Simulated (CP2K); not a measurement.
# CH5ClNSn (SMILES C[NH][SnH][Cl]): a chain of runs

We compute a geometry optimisation (PM3), then vibrational wavenumbers of CH5ClNSn. 

Program for the calculation: CP2K 2026.2.

4 further runs of the same task are left out: 1 that didn't finish, 3 set aside as unsound or not needed.

## (1) Starting point

The species is CH5ClNSn (9 atoms), meant as a doublet with charge 0. As SMILES, `C[NH][SnH][Cl]`. The shape comes from GFN2-xTB, which is rough for such elements, and wasn't checked as a minimum. This is one conformer, not always the lowest. The run starts from this shape.

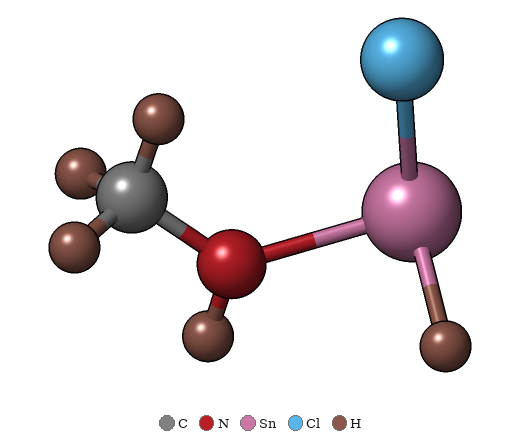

Viewed from a chosen angle; carbon grey, nitrogen red, tin pink, chlorine blue, hydrogen brown.

## (2) A geometry optimisation at PM3 (run 1)

molecule.pdb reads:

```
HETATM    1 C    MOL A   1      -0.331   1.183   0.234  1.00  0.00           C
HETATM    2 N    MOL A   1      -0.582  -0.120  -0.283  1.00  0.00           N
HETATM    3 Sn   MOL A   1       0.809  -1.627  -0.988  1.00  0.00          SN
HETATM    4 Cl   MOL A   1       2.626  -0.989   0.402  1.00  0.00          CL
HETATM    5 H    MOL A   1       0.700   1.242   0.574  1.00  0.00           H
HETATM    6 H    MOL A   1      -0.993   1.382   1.085  1.00  0.00           H
HETATM    7 H    MOL A   1      -0.517   1.971  -0.506  1.00  0.00           H
HETATM    8 H    MOL A   1      -1.533  -0.180  -0.629  1.00  0.00           H
HETATM    9 H    MOL A   1      -0.178  -2.862   0.111  1.00  0.00           H
END
```

gas.inp reads:

```
&GLOBAL
  PROJECT gas
  RUN_TYPE GEO_OPT
  PRINT_LEVEL LOW
&END GLOBAL

&FORCE_EVAL
  METHOD Quickstep
  &DFT
    MULTIPLICITY 2
    LSD T
    &QS
      METHOD PM3
      EPS_DEFAULT 1.0E-10
      &SE
        &COULOMB
          CUTOFF [angstrom] 50
          RC_RANGE [angstrom] 0
        &END COULOMB
        &EXCHANGE
          CUTOFF [angstrom] 50
          RC_RANGE [angstrom] 0
        &END EXCHANGE
      &END SE
    &END QS
    &POISSON
      PERIODIC NONE
      POISSON_SOLVER ANALYTIC
    &END POISSON
    &SCF
      SCF_GUESS ATOMIC
      EPS_SCF 1.0E-07
      MAX_SCF 80
      ADDED_MOS 8
      &DIAGONALIZATION
        ALGORITHM STANDARD
      &END DIAGONALIZATION
      &MIXING
        METHOD DIRECT_P_MIXING
        ALPHA 0.4
      &END MIXING
    &END SCF
    # extra output
    &PRINT
      &MOMENTS
        PERIODIC F
        REFERENCE COM
        MAX_MOMENT 1
      &END MOMENTS
      &MULLIKEN OFF
      &END MULLIKEN
      &HIRSHFELD OFF
      &END HIRSHFELD
    &END PRINT
  &END DFT
  &SUBSYS
    # vacuum box
    &CELL
      ABC 12.2 12.8 10.1
      PERIODIC NONE
    &END CELL
    &TOPOLOGY
      COORD_FILE_NAME molecule.pdb
      COORD_FILE_FORMAT PDB
      CONN_FILE_FORMAT OFF
      &CENTER_COORDINATES
      &END CENTER_COORDINATES
    &END TOPOLOGY
  &END SUBSYS
&END FORCE_EVAL

# ionic moves
&MOTION
  &GEO_OPT
    OPTIMIZER LBFGS
    MAX_ITER 100
    MAX_FORCE 1.0E-04
    RMS_FORCE 6.7E-05
  &END GEO_OPT
  # extra output
  &PRINT
    &TRAJECTORY
      &EACH
        GEO_OPT 1
      &END EACH
    &END TRAJECTORY
    &FORCES ON
      &EACH
        GEO_OPT 1
      &END EACH
    &END FORCES
    &RESTART OFF
    &END RESTART
    &RESTART_HISTORY OFF
    &END RESTART_HISTORY
  &END PRINT
&END MOTION
```

On the command line:

```bash
$ OMP_NUM_THREADS=1 cp2k.psmp gas.inp > gas.out
```

The program printed, shortened:

```text
CP2K| version string:                                       CP2K version 2026.2
[...]
 GLOBAL| Method name                                                        CP2K
[...]
 GLOBAL| Run type                                                        GEO_OPT
[...]
                             - Atoms:                                          9
[...]
                             - Spherical basis functions:                     21
[...]
 Number of electrons:                                                         13
[...]
     1 P_Mix/Diag. 0.40E+00    0.0     0.43110514       -22.8442411677 -2.28E+01
[...]
  *** SCF run converged in    52 steps ***
[...]
 ENERGY| Total FORCE_EVAL ( QS ) energy [hartree]            -27.789322368149719
[...]
 OPT| Step number                                                              1
[...]
 OPT| Total energy [hartree]                                      -27.7999473201
[...]
 OPT| Step number                                                             49
[...]
 OPT| Total energy [hartree]                                      -27.8099967713
[...]
 OPT| Step number                                                             50
[...]
 OPT| Total energy [hartree]                                      -27.8099969440
[...]
 ***                    GEOMETRY OPTIMIZATION COMPLETED                      ***
[...]
    23 DIIS/Diag.  0.46E-07    0.0     0.00000009       -27.8099969440 -1.42E-14
  *** SCF run converged in    23 steps ***
  Core-core repulsion energy [eV]:                           1361.53970745910328
  Core Hamiltonian energy [eV]:                             -1141.04484374137769
  Two-electron integral energy [eV]:                        -1954.48673121956267
  Electronic energy [eV]:                                   -2118.28820935115891
  Total energy [eV]:                                         -756.74850189205574
  Atomic reference energy [eV]:                               756.28845433783749
  Heat of formation [kcal/mol]:                               -10.60894946954244
[...]
 SE_DIPOLE| Moment [Debye]          3.89877210      -1.13038702       1.40460767
 SE_DIPOLE| Derivative [a.u.]       0.00000000       0.00000000       0.00000000
 ENERGY| Total FORCE_EVAL ( QS ) energy [hartree]            -27.809996943971122
[...]
```

Wall time 3.9 s (1 thread of Intel Xeon 6975P-C (Granite Rapids), shared host); peak memory 0.19 GiB.

The path in brief:

```csv
step,energy from the first frame kept (eV),largest force (eV/Å)
1,0.0000,1.7521
4,-0.1374,0.5282
7,-0.1861,0.3340
10,-0.2249,0.7432
13,-0.2476,0.1412
16,-0.2538,0.0974
19,-0.2605,0.3711
22,-0.2654,0.0811
25,-0.2689,0.1547
28,-0.2699,0.0390
31,-0.2708,0.0522
34,-0.2717,0.0312
37,-0.2722,0.0930
40,-0.2729,0.0482
43,-0.2733,0.0201
46,-0.2734,0.0104
49,-0.2735,0.0097
51,-0.2735,0.0055
```

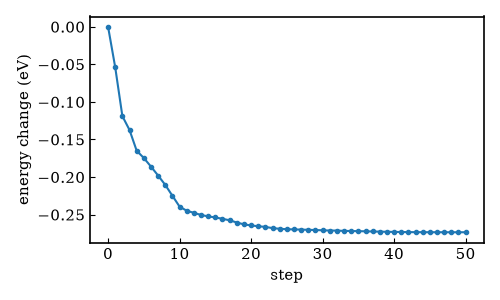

Energy along the run.

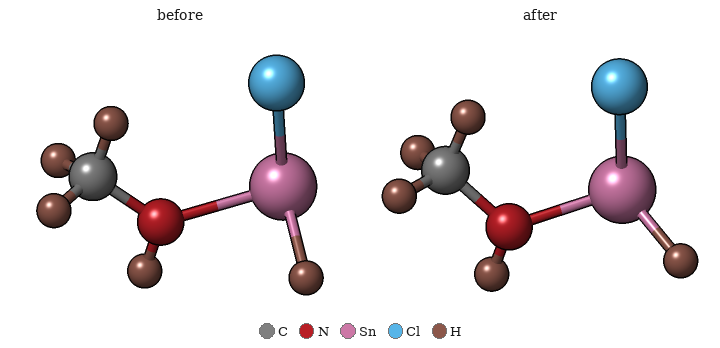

Before and after, at one scale.

After the run. Bond lengths: C1–N2 1.455 Å, N2–Sn3 2.026 Å, Sn3–Cl4 2.376 Å, C1–H5 1.101 Å, C1–H6 1.101 Å, C1–H7 1.101 Å, N2–H8 0.994 Å, Sn3–H9 1.694 Å. Some angles: C1–N2–Sn3 120.5°, N2–Sn3–Cl4 99.4°, C1–N2–H8 112.0°, Sn3–N2–H8 119.9°, N2–C1–H5 109.7°, N2–C1–H6 109.6°, N2–C1–H7 113.1°, N2–Sn3–H9 107.9°, Cl4–Sn3–H9 105.9°, H5–C1–H6 108.0°.

## (3) The harmonic vibrations at PM3 (run 2)

molecule.pdb reads:

```
HETATM    1 C    MOL A   1       5.254   8.040   5.197  1.00  0.00           C
HETATM    2 N    MOL A   1       4.836   6.687   4.863  1.00  0.00           N
HETATM    3 Sn   MOL A   1       6.187   5.327   4.206  1.00  0.00          SN
HETATM    4 Cl   MOL A   1       8.026   5.902   5.595  1.00  0.00          CL
HETATM    5 H    MOL A   1       6.313   8.037   5.501  1.00  0.00           H
HETATM    6 H    MOL A   1       4.658   8.413   6.043  1.00  0.00           H
HETATM    7 H    MOL A   1       5.131   8.748   4.363  1.00  0.00           H
HETATM    8 H    MOL A   1       3.901   6.659   4.526  1.00  0.00           H
HETATM    9 H    MOL A   1       5.677   3.796   4.721  1.00  0.00           H
END
```

job.inp reads:

```
&GLOBAL
  PROJECT_NAME job
  RUN_TYPE VIBRATIONAL_ANALYSIS
  PRINT_LEVEL LOW
&END

&VIBRATIONAL_ANALYSIS
  DX 0.02
  INTENSITIES T
  NPROC_REP 1
  &PRINT
    &PROGRAM_RUN_INFO ON
    &END
  &END
&END

&FORCE_EVAL
  METHOD QUICKSTEP
  &DFT
    MULTIPLICITY 2
    UNRESTRICTED_KOHN_SHAM T
    &QS
      METHOD PM3
      EPS_DEFAULT 1.0E-10
      &SE
        &COULOMB
          CUTOFF [angstrom] 50
          RC_RANGE [angstrom] 0
        &END
        &EXCHANGE
          CUTOFF [angstrom] 50
          RC_RANGE [angstrom] 0
        &END
      &END
    &END
    &POISSON
      PERIODIC NONE
      POISSON_SOLVER ANALYTIC
    &END
    &SCF
      SCF_GUESS ATOMIC
      EPS_SCF 1.0E-08
      MAX_SCF 80
      ADDED_MOS 8
      &DIAGONALIZATION
        ALGORITHM STANDARD
      &END
      &MIXING
        METHOD DIRECT_P_MIXING
        ALPHA 0.4
      &END
    &END
    &PRINT
      &MOMENTS
        PERIODIC F
        REFERENCE COM
        MAX_MOMENT 1
      &END
      &MULLIKEN OFF
      &END
      &HIRSHFELD OFF
      &END
    &END
  &END
  &SUBSYS
    &CELL
      ABC 12.1 13 9.8
      PERIODIC NONE
    &END
    &TOPOLOGY
      COORD_FILE_NAME molecule.pdb
      COORD_FILE_FORMAT PDB
      CONN_FILE_FORMAT OFF
      &CENTER_COORDINATES
      &END
    &END
  &END
&END
```

On the command line:

```bash
$ OMP_NUM_THREADS=1 cp2k.psmp -i job.inp -o job.out
```

The program printed, shortened:

```text
CP2K| version string:                                       CP2K version 2026.2
[...]
 GLOBAL| Method name                                                        CP2K
[...]
 GLOBAL| Run type                                           VIBRATIONAL_ANALYSIS
[...]
                             - Atoms:                                          9
[...]
                             - Spherical basis functions:                     21
[...]
  Dipole moment [Debye]
    X=    0.00907318 Y=   -0.01573756 Z=    0.00094567     Total=     0.01819032
 VIB|
[...]
 VIB|Frequency (cm^-1)  8.2386938254E+01    1.2016051604E+02    1.4134281707E+02
 VIB|IR int (KM/Mole)   2.4407211463E-01    1.6991387213E-01    6.5970236717E-01
[...]
 VIB|Frequency (cm^-1)  1.3870314129E+03    2.1927362845E+03    3.0254569714E+03
 VIB|IR int (KM/Mole)   2.8286134090E+01    9.6734784617E+01    3.1308677463E+00
[...]
 VIB|Frequency (cm^-1)  3.0298411774E+03    3.1103951706E+03    3.4193651869E+03
 VIB|IR int (KM/Mole)   7.9410106141E-01    1.7618056366E+01    4.3497260323E+01
[...]
```

Wall time 6.3 s (1 thread of Intel Xeon 6975P-C (Granite Rapids), shared host); peak memory 0.19 GiB.

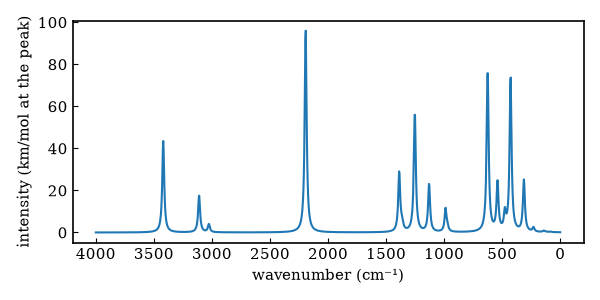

Harmonic infrared spectrum, unscaled, lines broadened by 10 cm⁻¹.

## (4) What came out

| quantity | value |
| --- | --- |
| run 1, PM3: total energy at the end | -27.81000 Eh |
| run 1, PM3: dipole moment | 4.30 D |
| run 1, PM3: heat of formation | -10.6 kcal/mol |
| run 2, PM3: lowest harmonic wavenumber | 82 cm⁻¹ |
| run 2, PM3: highest harmonic wavenumber | 3419 cm⁻¹ |
| run 2, PM3: zero-point energy | 156.7 kJ/mol |

What this shows: The optimisation (run 1, PM3) took 50 steps. All 21 modes (run 2, PM3) are real, so the shape is a minimum at this level.
